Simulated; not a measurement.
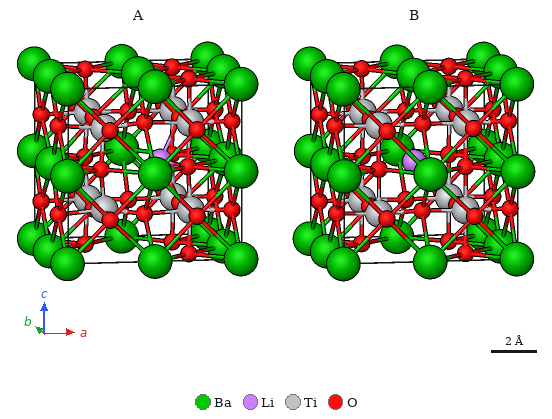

Two geometries of a defect cell of composition Ba7LiTi8O23 (cell charge −1), drawn at one scale. One is the start of a relaxation, the other its converged end. A ball-and-stick model of the cell of the calculation (origin shifted), seen slightly off an axis.

These are results of DFT, PBEsol, PAW, plane waves, not measurements. Settings: plane-wave cutoff 420 eV; k-point mesh 1 × 1 × 1; mesh shifted by (0.25, 0.25, 0.25); collinear spin; atoms relaxed in a fixed cell; force threshold 0.03 eV/Å; at most 80 steps.

### Which geometry has the lower energy?

Structure A is the relaxed one. After 17 geometry steps the energy has fallen by 1.375 eV per cell of the calculation. The largest force component goes from 2.2 to 0.01 eV/Å. The largest move is that of the Li atom, 1.02 Å along +a. By element the largest moves are Li 1.02 Å, Ti 0.21 Å, O 0.17 Å, Ba 0.09 Å. The lattice vectors keep their values. Among the contacts that change: Ba–Li 3.983 → 3.005 Å, Li–O 2.809 → 2.123 Å, Li–O 2.785 → 2.100 Å, Li–O 2.784 → 2.148 Å. New bonds form, among them: Li–O (2.78 → 2.15 Å), Li–O (2.79 → 2.10 Å), Li–O (2.81 → 2.12 Å). Among the angles between lasting bonds that change: Ti–O–Ti 179.1° → 164.5°, O–Ti–O 88.0° → 102.4°, O–Ti–O 179.4° → 165.5°. The program noted that the starting moments weren't kept. Cost: 2.9 min on 7 threads of Arm Neoverse-V2, peak memory 1.6 GiB.

Limits of the set-up: the periodic images lie only 7.9 Å apart, so the values are limited by the cell's size; the cell is charged, on a uniform background, and energies carry no finite-size correction.
